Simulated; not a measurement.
**Stack of 1T-CdBrI under 1T-NbTe2, upper layer turned by 180° in a perpendicular field**

Wanted: the out-of-plane response of the stack of 1T-CdBrI under 1T-NbTe2, upper layer turned by 180°. A positive field points along +c.

Main program and level: unnamed code; plane-wave DFT, PBE-D3(BJ), built-in PAW.

## (1) Set-up

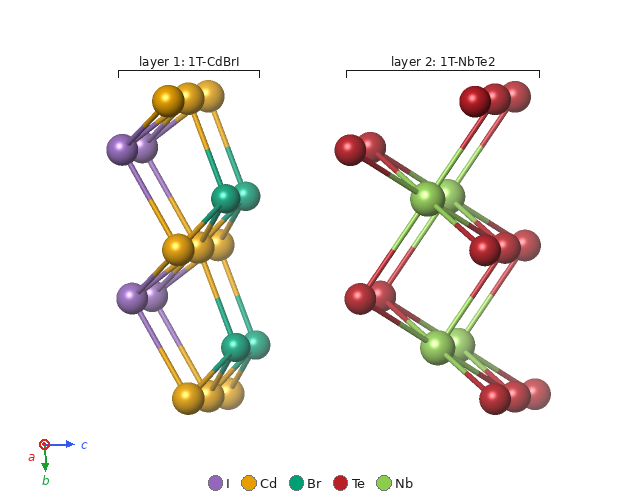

Start, viewed from the side, with the c axis across the page; iodine purple, cadmium orange, bromine teal, tellurium red, niobium green. 2×2×1 cells are drawn. Bonds to atoms that aren't drawn are left out. Some periodic images of atoms are drawn too.

The cell holds 6 atoms: 1 I, 1 Cd, 1 Br, 2 Te and 1 Nb. Its edges and angles: a = 4.154 Å, b = 4.154 Å, c = 48.564 Å, α = 90.0°, β = 90.0°, γ = 120.0°. Regions: layer 1: 1T-CdBrI, 3 atoms (1 I, 1 Cd and 1 Br); layer 2: 1T-NbTe2, 3 atoms (2 Te and 1 Nb). Vacuum lies along c.

## (2) Relaxing the slab

The starting cell is a guess, so the in-plane lattice and the atoms are relaxed first, with the slab cut off from its images along the normal.

input.yaml

```yaml
crystal:
  lattice:
    - [4.153864, 0.0, 0.0]
    - [-2.076932, 3.5973517479, 0.0]
    - [0.0, 0.0, 48.5636154581]
  atoms:
    - { symbol: I, position: [0.6666666667, 0.3333333333, 0.4097717975] }
    - { symbol: Cd, position: [0.0, 0.0, 0.4376829092] }
    - { symbol: Br, position: [0.3333333333, 0.6666666667, 0.4563036807] }
    - { symbol: Te, position: [0.6666666667, 0.3333333333, 0.5232262105] }
    - { symbol: Nb, position: [0.3333333333, 0.6666666667, 0.5567272065], spin: 1.0 }
    - { symbol: Te, position: [0.0, 0.0, 0.5902282025] }
  periodic: [true, true, false]
magnetization:
  spin_polarized: true
kpoints:
  mp_grid: { grid: [12, 12, 1] }
hamiltonian:
  xc: pbe
  dispersion: d3bj
scf:
  occupations: { method: fermi_dirac, width: 0.05 }
  convergence: { dr2_threshold: 1.0e-09 }
relax:
  f_tol: 0.004
  max_steps: 90
  cell: {}
output:
  write_potential: true
  write_density: true
  volumetric_format: npy
```

Launch:

```console
$ dft run input.yaml --threads 4 --pin off --max-ram 12288MiB --backend cpu --events-out ev --progress --plain --runs-dir out
```

Numbers of over 12 decimals in the logs are rounded to 6 here.

Log:

```text
Warning: relax.cell: scf.convergence.dr2_threshold = 1e-9 eV is looser than the 1.70419074511e-10 eV advised for a relaxation that steers and ends on the stress (1e-10 eV for each atom of the cell: 6, times the square of relax.cell.stress_2d_tol = 0.05 N/m over 18.8 Å (the atoms' height at the walk's start and 5 Å past either face), 2.665e-2 GPa, over a crystal's default 0.05). What an SCF threshold leaves in a stress goes as its square root, and in the free energy as the threshold itself, and one threshold admits the most on a small cell: [figures from the program's tests cut] Set scf.convergence.dr2_threshold to 1.70419074511e-10 eV or tighter. [rest of the remark cut]
Engine: dft, x86_64-unknown-linux-gnu
Pseudopotentials: kind: paw
Pseudopotential: I, paw, valence charge 17, recommended cutoff 420 eV (normal), I.paw
Pseudopotential: Cd, paw, valence charge 20, recommended cutoff 420 eV (normal), Cd.paw
Pseudopotential: Br, paw, valence charge 7, recommended cutoff 420 eV (normal), Br.paw
Pseudopotential: Te, paw, valence charge 16, recommended cutoff 420 eV (normal), Te.paw
Pseudopotential: Nb, paw, valence charge 13, recommended cutoff 420 eV (normal), Nb.paw
Functional definition: PBE
  parameter kappa = 0.804
  parameter beta = 0.066725
  exchange = pbe_x(kappa = kappa, mu = beta*pi^2/3)
  correlation = pbe_c(beta = beta)
Crystal: 6 atoms, lattice volume = 725.682 Å³
Basis set: ecut = 420 eV, 13969 PW (Γ), exchange–correlation on 60×60×720 points (8 copies of the dense FFT grid, shifted against one another)
Bands: 54, of which v1, the nominal top of the filled ones, is band 45 counted from 1 (44 counted from 0)
Symmetry: 6 space group operations
Space group: P3m1 (ITA 156), of the structure as read, at distance tolerance 9.0e-5 Å
Magnetic group: BNS 156.49 (UNI 1279), of the structure as read, at distance tolerance 9.0e-5 Å
k-points: 19 of 144 (time reversal used)
Non-local potential: I, projectors of the file, l = 0: 2, l = 1: 2, l = 2: 2, l = 3: 2
Non-local potential: Cd, projectors of the file, l = 0: 3, l = 1: 2, l = 2: 2, l = 3: 1
Non-local potential: Br, projectors of the file, l = 0: 2, l = 1: 2, l = 2: 2
Non-local potential: Te, projectors of the file, l = 0: 2, l = 1: 2, l = 2: 2, l = 3: 2
Non-local potential: Nb, projectors of the file, l = 0: 3, l = 1: 2, l = 2: 2, l = 3: 1
PAW form: soft (Blöchl's): semilocal exchange-correlation on the pseudo side does not see the compensation charge
PAW one-centre angular grid: I, 590 points (default); XC on 64 Gauss nodes
PAW one-centre angular grid: Cd, 590 points (default); XC on 64 Gauss nodes
PAW one-centre angular grid: Br, 110 points (default); XC on 64 Gauss nodes
PAW one-centre angular grid: Te, 590 points (default); XC on 64 Gauss nodes
PAW one-centre angular grid: Nb, 590 points (default); XC on 64 Gauss nodes
Starting moments: Σ|m| = 1 μB on 1 of 6 sites
Initial wavefunctions: pseudopotential atomic-orbital guess
Functional: x = pbe(κ = 0.804, μ = 0.219515), c = pbe(β = 0.066725)
SCF iter   1: F=—  HF=-37066.151400 eV  |F-HF|=—  |Δ(HF+E_count)|=         —  Δρ=9.21e-3 (↑9.21e-3 ↓8.64e-3)  dr2=4.24e0  dr2_m=1.50e-2  M=0.868 μB ∫|m|=0.999 μB  β_m=0.30  ethr=3.10e-3  ⟨swp⟩=17.7  Hψ=13580  notcnv=0  defer=15
Mixer restart at iter 1: flushing history
preconditioner: auto → LDOS  [metal: Δε(μ)=0.045 eV  Ē_g=9.097 eV  σ=0.050 eV  W_gap=0.22  n_scr=106 (ndim 8)  ℏωp=9.0 eV  f_vac=0.738  D(μ)=2.06/eV (n_scr^D=10)]
spin=Collinear: LDOS preconditioning applied to the charge; magnetization (m = ρ↑ − ρ↓) channel mixes plain (no charge-response kernel on spin).
SCF iter   2: F=—  HF=-37065.642707 eV  |F-HF|=—  |Δ(HF+E_count)|=   5.09e-1  Δρ=5.57e-3 (↑5.44e-3 ↓5.57e-3)  dr2=1.29e0  dr2_m=8.18e-3  M=0.853 μB ∫|m|=1.016 μB  β_m=0.44  ethr=3.10e-3  ⟨swp⟩=3.8  Hψ=3459  notcnv=0  defer=87
SCF iter   3: F=—  HF=-37065.721596 eV  |F-HF|=—  |Δ(HF+E_count)|=   7.89e-2  Δρ=2.62e-3 (↑2.24e-3 ↓2.62e-3)  dr2=3.57e-1  dr2_m=2.96e-3  M=0.856 μB ∫|m|=1.051 μB  β_m=0.40  ethr=1.45e-3  ⟨swp⟩=4.2  Hψ=4569  notcnv=0  defer=95
SCF iter   4: F=—  HF=-37065.690103 eV  |F-HF|=—  |Δ(HF+E_count)|=   3.15e-2  Δρ=1.70e-3 (↑1.37e-3 ↓1.70e-3)  dr2=6.83e-2  dr2_m=1.90e-3  M=0.863 μB ∫|m|=1.066 μB  β_m=0.43  ethr=4.01e-4  ⟨swp⟩=5.2  Hψ=4382  notcnv=0  defer=90
SCF iter   5: F=—  HF=-37065.699782 eV  |F-HF|=—  |Δ(HF+E_count)|=         —  Δρ=9.54e-4 (↑6.61e-4 ↓9.54e-4)  dr2=7.29e-3  dr2_m=2.33e-3  M=0.913 μB ∫|m|=1.151 μB  β_m=0.43  ethr=7.67e-5  ⟨swp⟩=3.9  Hψ=4083  notcnv=0  defer=90
SCF iter   6: F=—  HF=-37065.703859 eV  |F-HF|=—  |Δ(HF+E_count)|=   4.08e-3  Δρ=5.63e-4 (↑4.31e-4 ↓5.63e-4)  dr2=8.93e-4  dr2_m=1.36e-3  M=0.929 μB ∫|m|=1.184 μB  β_m=0.64  ethr=8.19e-6  ⟨swp⟩=3.0  Hψ=3543  notcnv=0  defer=91
SCF iter   7: F=—  HF=-37065.705946 eV  |F-HF|=—  |Δ(HF+E_count)|=   2.09e-3  Δρ=2.73e-4 (↑2.73e-4 ↓2.40e-4)  dr2=5.47e-4  dr2_m=3.96e-4  M=0.948 μB ∫|m|=1.228 μB  β_m=0.69  ethr=1.00e-6  ⟨swp⟩=3.3  Hψ=4256  notcnv=0  defer=91
SCF iter   8: F=—  HF=-37065.706173 eV  |F-HF|=—  |Δ(HF+E_count)|=   2.27e-4  Δρ=1.11e-4 (↑1.11e-4 ↓6.71e-5)  dr2=2.53e-4  dr2_m=3.93e-5  M=0.959 μB ∫|m|=1.258 μB  β_m=0.66  ethr=6.15e-7  ⟨swp⟩=3.0  Hψ=4248  notcnv=0  defer=91
SCF iter   9: F=—  HF=-37065.706167 eV  |F-HF|=—  |Δ(HF+E_count)|=   6.15e-6  Δρ=2.29e-5 (↑1.92e-5 ↓2.29e-5)  dr2=1.34e-5  dr2_m=1.42e-6  M=0.962 μB ∫|m|=1.269 μB  β_m=0.66  ethr=2.84e-7  ⟨swp⟩=2.9  Hψ=3628  notcnv=0  defer=93
SCF iter  10: F=—  HF=-37065.706174 eV  |F-HF|=—  |Δ(HF+E_count)|=   7.22e-6  Δρ=1.10e-5 (↑1.10e-5 ↓1.10e-5)  dr2=2.70e-6  dr2_m=4.82e-7  M=0.963 μB ∫|m|=1.271 μB  β_m=0.65  ethr=1.50e-8  ⟨swp⟩=3.1  Hψ=3984  notcnv=0  defer=93
SCF iter  11: F=—  HF=-37065.706176 eV  |F-HF|=—  |Δ(HF+E_count)|=   2.10e-6  Δρ=5.99e-6 (↑5.99e-6 ↓5.81e-6)  dr2=4.01e-7  dr2_m=1.67e-7  M=0.963 μB ∫|m|=1.272 μB  β_m=0.66  ethr=3.03e-9  ⟨swp⟩=3.0  Hψ=3985  notcnv=0  defer=93
SCF iter  12: F=—  HF=-37065.706177 eV  |F-HF|=—  |Δ(HF+E_count)|=   7.41e-7  Δρ=3.05e-6 (↑3.05e-6 ↓2.78e-6)  dr2=1.74e-7  dr2_m=2.78e-8  M=0.963 μB ∫|m|=1.273 μB  β_m=0.58  ethr=4.51e-10  ⟨swp⟩=3.1  Hψ=4497  notcnv=0  defer=93
SCF iter  13: F=—  HF=-37065.706177 eV  |F-HF|=—  |Δ(HF+E_count)|=   1.54e-7  Δρ=9.06e-7 (↑9.06e-7 ↓6.83e-7)  dr2=3.33e-9  dr2_m=3.26e-9  M=0.963 μB ∫|m|=1.274 μB  β_m=0.65  ethr=1.95e-10  ⟨swp⟩=3.0  Hψ=4377  notcnv=0  defer=93
[...]
SCF iter   1: F=—  HF=-37067.852561 eV  |F-HF|=—  |Δ(HF+E_count)|=         —  Δρ=5.45e-5 (↑5.45e-5 ↓5.45e-5)  dr2=1.10e-5  dr2_m=2.22e-10  M=0.000 μB ∫|m|=0.000 μB  β_m=0.65  ethr=1.52e-6  ⟨swp⟩=5.2  Hψ=21096  notcnv=0
spin=Collinear: LDOS preconditioning applied to the charge; magnetization (m = ρ↑ − ρ↓) channel mixes plain (no charge-response kernel on spin).
SCF iter   2: F=—  HF=-37067.852622 eV  |F-HF|=—  |Δ(HF+E_count)|=   6.09e-5  Δρ=1.94e-5 (↑1.94e-5 ↓1.94e-5)  dr2=3.09e-6  dr2_m=1.24e-10  M=0.000 μB ∫|m|=0.000 μB  β_m=0.52  ethr=1.24e-8  ⟨swp⟩=3.4  Hψ=4557  notcnv=0
SCF iter   3: F=—  HF=-37067.852623 eV  |F-HF|=—  |Δ(HF+E_count)|=   1.31e-6  Δρ=8.75e-6 (↑8.75e-6 ↓8.75e-6)  dr2=3.59e-7  dr2_m=1.03e-10  M=0.000 μB ∫|m|=0.000 μB  β_m=0.55  ethr=3.47e-9  ⟨swp⟩=2.9  Hψ=4037  notcnv=0
SCF iter   4: F=—  HF=-37067.852624 eV  |F-HF|=—  |Δ(HF+E_count)|=   5.39e-7  Δρ=1.87e-6 (↑1.87e-6 ↓1.87e-6)  dr2=1.34e-7  dr2_m=1.19e-10  M=0.000 μB ∫|m|=0.000 μB  β_m=0.48  ethr=4.03e-10  ⟨swp⟩=3.0  Hψ=4330  notcnv=0
SCF iter   5: F=—  HF=-37067.852624 eV  |F-HF|=—  |Δ(HF+E_count)|=  3.49e-10  Δρ=9.39e-7 (↑9.39e-7 ↓9.36e-7)  dr2=2.66e-8  dr2_m=1.06e-10  M=0.000 μB ∫|m|=0.000 μB  β_m=0.46  ethr=1.50e-10  ⟨swp⟩=2.9  Hψ=4008  notcnv=0
SCF iter   6: F=—  HF=-37067.852624 eV  |F-HF|=—  |Δ(HF+E_count)|=   1.13e-8  Δρ=4.88e-7 (↑4.88e-7 ↓4.83e-7)  dr2=8.89e-9  dr2_m=9.23e-11  M=0.000 μB ∫|m|=0.000 μB  β_m=0.41  ethr=2.99e-11  ⟨swp⟩=3.2  Hψ=3153  notcnv=0
SCF iter   7: F=—  HF=-37067.852624 eV  |F-HF|=—  |Δ(HF+E_count)|=   3.36e-9  Δρ=2.43e-7 (↑2.43e-7 ↓2.29e-7)  dr2=4.70e-10  dr2_m=7.97e-11  M=0.000 μB ∫|m|=0.000 μB  β_m=0.47  ethr=9.99e-12  ⟨swp⟩=2.5  Hψ=2776  notcnv=0
iter 8 met the thresholds in force, and the SCF goes on: an eigenvalue changes by 0.72 meV, over its tolerance of 0.05 meV (output.eigenvalues, Limitations)
SCF iter   8: F=-37067.852624 eV  HF=-37067.852624 eV  |F-HF|=2.55e-10  |Δ(HF+E_count)|=   1.83e-9  Δρ=8.75e-8 (↑7.50e-8 ↓8.75e-8)  dr2=6.08e-11  dr2_m=1.85e-11  M=0.000 μB ∫|m|=0.000 μB  β_m=0.73  ethr=1.00e-12  ⟨swp⟩=14.0  Hψ=15012  notcnv=0
SCF iter   9: F=-37067.852624 eV  HF=-37067.852624 eV  |F-HF|=2.04e-10  |Δ(HF+E_count)|=  6.98e-10  Δρ=4.97e-8 (↑4.27e-8 ↓4.97e-8)  dr2=1.03e-11  dr2_m=1.03e-11  M=0.000 μB ∫|m|=0.000 μB  ethr=1.00e-12  ⟨swp⟩=7.5  Hψ=11431  notcnv=0
the starting moments were not kept: the SCF closed with an absolute magnetisation of 7.1e-5 μB, where they sum to 1 μB in size (1 site). That is at most 0.1 of that sum. Measured as dr2_m measures the in/out step, that magnetisation stands 7.5e-10 eV from none, at or under the dr2_threshold of 1.0e-9 eV: it is no larger than a step whose dr2_m would equal this threshold.
SCF 11 converged in 9 iterations: F = -37067.852624 eV  dr2 = 1.03e-11
relax step  11: F+E_penalty+E_count = -37067.85262377 eV  Δ(F+E_penalty+E_count) = +4.094e-3 eV  max|allowed force component| = 8.693e-4 eV/Å  Δτ_max = 0.0000 Å  P = -0.023 N/m  Ω = 618.069 Å³  fix = [c, alpha, beta]  reactions: c -0.000 N/m  stress off target by 2.28e-2 N/m on what of the cell is left free  SCF on the basis re-selected at this cell (its energy is not comparable with the rows above)  (9 SCF iters)
basis re-selected at this cell: Δ(F+E_penalty+E_count) = +4.094e-3 eV, ΔP = -0.019 N/m vs the last step (what re-selecting the basis moved, of the pressure what is left beyond the Pulay correction that the steps carried, after the strain that the cell walked since its last selection, with what the two solves' SCF thresholds leave and, on support functions, any second-order correction that the steps lacked; it is no measure of the basis error at this ecutwfc). The dense FFT grid was sized anew with the basis: this SCF ran on 27×27×360 points, the steps before it on 30×30×360, so part of this shift can come from that change (see relax.cell in the input reference). [rest of the remark cut]
WARN: The output density's exchange-correlation potential varies sharply where the density is thin. Do not read a vacuum level from v_tot or v_xc, or from such a field of the output density. On a cell that repeats whose density bears no net charge and no dipole along the vacuum's axis use v_es (v_loc + v_h of the components); under efield.dipole_correction with no amplitude use v_es + v_field, which holds any externa [...]
SCF converged after 9 iterations
an eigenvalue changed by more than its tolerance at an iteration that met the thresholds in force, so the SCF went on 1 time: the last check found none over its tolerance
Magnetization: 0.0001 μB (44.5000 up, 44.5000 down)
Absolute magnetization: 0.0001 μB (∫|ρ↑−ρ↓|, with the PAW one-centre terms)
Spin contamination: 0.0000 ħ² per cell (⟨S²⟩ above its minimum at these occupations)
Per-site moments (μB) at R_I (Å): [(2.7706279332389717e-8, 1.207589), (1.6376998801184213e-8, 1.142550), (9.761367100060513e-8, 1.142550), (-2.5958977041377556e-6, 1.166336), (4.292868736540245e-5, 1.166336), (-3.1502598334707106e-6, 1.168886)]
Free energy (F): -37067.852624 eV
Harris-Foulkes:  -37067.852624 eV  (|F-HF|=2.04e-10)
Internal energy: -37067.834050 eV  (E = F + TS)
E sigma→0 (E₀):  -37067.843337 eV
Entropy (-TS):   -0.018574 eV (-3.096 meV/atom)
Fermi energy:    -4.494902 eV
--- Per-component energies (eV) ---
  E_band       = -2751.156661
  E_kinetic    = 1580.484806
  E_local      = -444101.581267  (includes V_loc(G=0)·N_el)
  E_nonlocal   = -485.980992
  E_hartree    = 221483.437675
  E_xc         = -991.917909
  E_vxc        = -873.100344  (∫ρ·V_xc dr)
  E_paw        = -23545.809044  (= ΣΔE_a)
  E_vpaw       = -1837.853811  (= ΣTr[D̂ρ^β])
  E_aug_tail   = -0.000414  (compensation charges beyond the density's cutoff)
  E_ewald      = 208995.663965
  E_disp       = -2.130870  (pairwise vdW)
  E_smearing   = -0.018574  (= −TS)
  E_closure    = -0.000000  (closes the sum)
  Σ components = -37067.852624   (vs F -37067.852624, Δ=0.00e0)
--- Forces (eV/Å), atoms counted from 1 ---
  atom   1  I      0.00000000    -0.00000000    -0.00048513
  atom   2  Cd     0.00000000    -0.00000000     0.00032602
  atom   3  Br     0.00000000     0.00000000    -0.00050618
  atom   4  Te    -0.00000000    -0.00000000    -0.00020164
  atom   5  Nb    -0.00000000    -0.00000000    -0.00000214
  atom   6  Te     0.00000000     0.00000000     0.00086932
  max |Σ_I F_I| component: 2.53e-7 eV/Å
--- 2D stress c σ (N/m, compression-positive) ---
       -0.022819       0.000000      -0.000000
        0.000000      -0.022819      -0.000000
       -0.000000      -0.000000      -0.000000
  P = ½ c Tr σ = -0.0228 N/m
--- Band table (eV; the first three rows and the last of 38) ---
  k-point 0 ↑: bands = [... 41 lower, -5.5285, -4.5694, -4.5694, -4.3532, -3.8897, -3.8897, -3.0593, -0.9746, ... 5 higher]
  k-point 1 ↑: bands = [... 41 lower, -5.6037, -5.0886, -4.8541, -4.4485, -3.7151, -3.6338, -2.8564, -1.4332, ... 5 higher]
  k-point 2 ↑: bands = [... 41 lower, -5.7909, -5.5014, -5.2471, -4.5877, -3.4807, -3.3413, -2.6131, -1.9332, ... 5 higher]
  k-point 18 ↓: bands = [... 41 lower, -7.0259, -6.9428, -6.7958, -3.6868, -3.4811, -3.4315, -3.0233, -1.6750, ... 5 higher]
  the weakly bound empty levels are not read free of the cell's end (no_gap_told)
--- Relaxed structure (10 steps of the walk, 9 accepted, 1 SCFs on fresh bases) ---
  F+E_penalty+E_count = -37067.85262377 eV   max|allowed force component| = 8.693e-4 eV/Å   (the final SCF, on the basis selected at the relaxed cell)
  cell:  # Å, volume = 618.0694 Å³
    - [3.833520, -1.1855093352577328e-17, 0]
    - [-1.916760, 3.319926, 0]
    - [0, 0, 48.5636154581]
  atoms:
    - { symbol: I, position: [0.666667, 0.333333, 0.388574] }
    - { symbol: Cd, position: [-4.176290837804415e-18, 0, 0.428030] }
    - { symbol: Br, position: [0.333333, 0.666667, 0.462322] }
    - { symbol: Te, position: [0.666667, 0.333333, 0.528705] }
    - { symbol: Nb, position: [0.333333, 0.666667, 0.564936] }
    - { symbol: Te, position: [4.821751345636968e-18, 0, 0.601373] }
```

Wall time 7.7 min (4 threads of Intel Xeon Platinum 8375C at 2.90GHz (Ice Lake), shared host); peak memory 2.2 GiB; 30 min of CPU time.

Step by step:

| step | energy less that of the first step (eV) | largest force component (eV/Å) | volume (Å³) |
| --- | --- | --- | --- |
| 1 | 0.0000 | 3.6168 | 725.68 |
| 2 | -1.0652 | 2.0673 | 728.69 |
| 3 | -1.6133 | 0.7706 | 712.79 |
| 4 | -1.8694 | 0.1391 | 685.75 |
| 5 | -2.0603 | 0.2140 | 651.14 |
| 6 | -2.1444 | 0.1269 | 622.09 |
| 7 | -2.1428 | 0.2682 | 618.21 |
| 8 | -2.1503 | 0.0271 | 618.75 |
| 9 | -2.1505 | 0.0160 | 618.20 |
| 10 | -2.1505 | 0.0007 | 618.07 |
| 11* | -2.1464 | 0.0009 | 618.07 |

Relaxation steps marked * repeat the geometry before them on a plane-wave basis chosen anew for their cell, so energy and pressure can jump there. Relaxation step 7 was tried and not accepted.

Forces are held to the 6 operations that the run works with; a distortion that breaks them can't arise in this run.

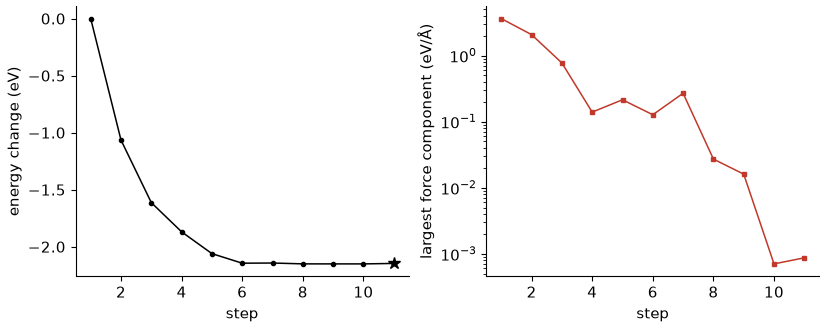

Energy and largest force along the relaxation. Stars mark steps on a basis chosen anew.

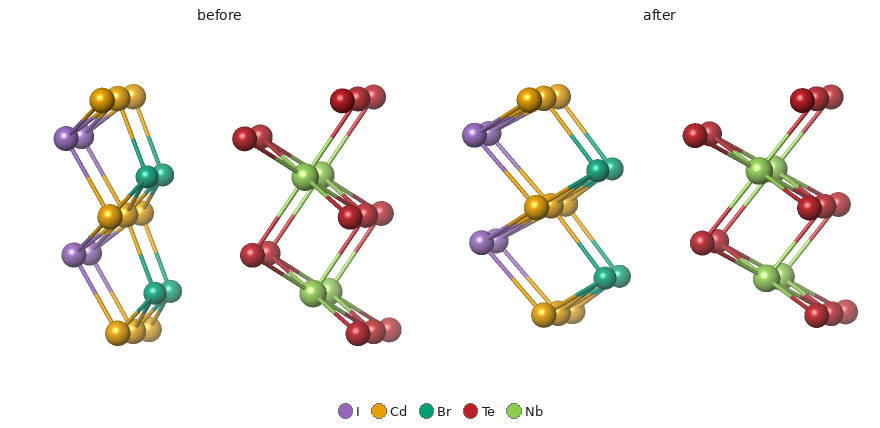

Before and after, at one scale. Bonds to atoms that aren't drawn are left out.

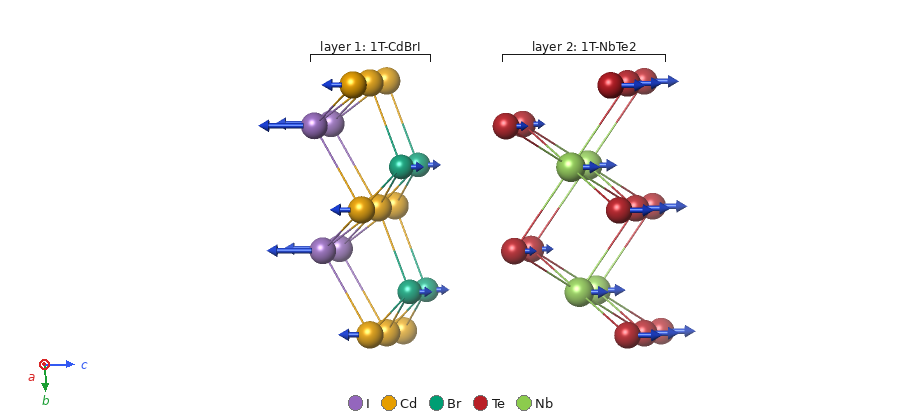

Displacements in the relaxation, exaggerated, measured against the changing cell; the longest in the cell stands for 1.03 Å. Bonds to atoms that aren't drawn are left out. 2×2×1 cells are drawn. Some periodic images of atoms are drawn too.

| cell as run | before | after | change |
| --- | --- | --- | --- |
| a (Å) | 4.154 | 3.834 | -7.7 % |
| b (Å) | 4.154 | 3.834 | -7.7 % |

The atoms that moved most (Å, along periodic axes as changes of fractional coordinates times the final cell, across vacuum about the mean position):

| atom | dx | dy | dz | length |
| --- | --- | --- | --- | --- |
| I1 | 0.000 | 0.000 | -1.029 | 1.029 |
| Te6 | 0.000 | 0.000 | 0.541 | 0.541 |
| Cd2 | 0.000 | 0.000 | -0.469 | 0.469 |
| Nb5 | 0.000 | 0.000 | 0.399 | 0.399 |
| Br3 | 0.000 | 0.000 | 0.292 | 0.292 |
| Te4 | 0.000 | 0.000 | 0.266 | 0.266 |

The relaxed structure:

```xyz
6
Lattice="3.8335 0.0000 0.0000 -1.9168 3.3199 0.0000 0.0000 0.0000 48.5636" Properties=species:S:1:pos:R:3
I     1.9168    1.1066   18.8706
Cd    0.0000    0.0000   20.7867
Br    0.0000    2.2133   22.4520
Te    1.9168    1.1066   25.6758
Nb    0.0000    2.2133   27.4354
Te    0.0000    0.0000   29.2048
```

This step gave:

```yaml
energy_at_zero_smearing: -37067.8433 eV
```

The lattice constant a goes from 4.154 to 3.834 Å.

[end of part 1 of 4]

[Logs are printed without paths, hosts, clocks, repeated set-up lines and the standing remarks that a program may print on its own settings, such as how far it seeks lower states.]

[Hosts, paths, dates, database ids (printed as entryN), source tags and the programs' standing remarks are cut or masked in the printed files.]

[Maps of the electrostatic potential energy from the program leave out the sawtooth potential of an applied field or a dipole correction, so their vacuum need not be flat; planar profiles and work functions include it.]
